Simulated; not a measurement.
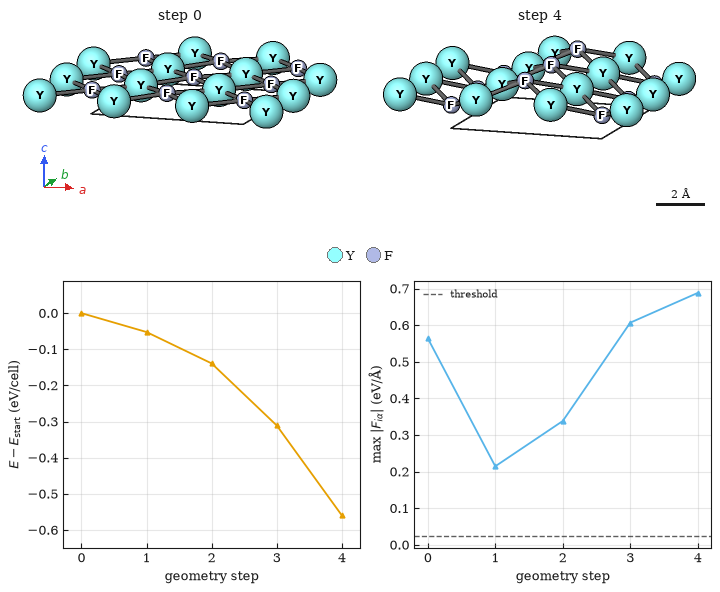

First and last geometry of a relaxation of a free-standing layer of YF (a generated structure, set up in P1) (coarse preliminary run), with the history of the run. The picture is a ball-and-stick view of the 1 × 2 repeat of the cell, outlined in the plane, without the vacuum, seen slightly off an axis.

Theory: DFT PBE, scalar-relativistic, plane waves, PAW. Settings: plane-wave cutoff 420 eV; k-point mesh 4 × 6 × 1; occupations gaussian; smearing width 0.2 eV; no spin polarisation; cell and atoms relaxed; force threshold 0.025 eV/Å; at most 60 steps.

Read the history and describe the run.

Answer. The run failed before the relaxation converged. The largest move relative to the cell and the layer's centre is that of an F atom, 0.64 Å along the normal (−c). By element the largest moves are F 0.64 Å, Y 0.11 Å. In the plane the drawn cell goes a 6.723 → 6.654 Å (−1.0 %), b 6.778 → 6.653 Å (−1.8 %). Near-neighbour distances that change, for instance: F–Y 2.279 → 2.466 Å, F–Y 2.285 → 2.443 Å, Y–Y 3.444 → 3.295 Å, F–Y 2.488 → 2.372 Å. Among the angles between lasting bonds that change: Y–F–Y 177.8° → 148.4°, Y–F–Y 174.9° → 147.9°, Y–F–Y 175.2° → 150.5°. After 4 geometry steps the energy has fallen by 0.560 eV per cell of the calculation. The largest force component goes from 0.56 to 0.69 eV/Å. Cost: 100 s on 1 thread of Arm Neoverse V1, on a shared host, peak memory 0.57 GiB.
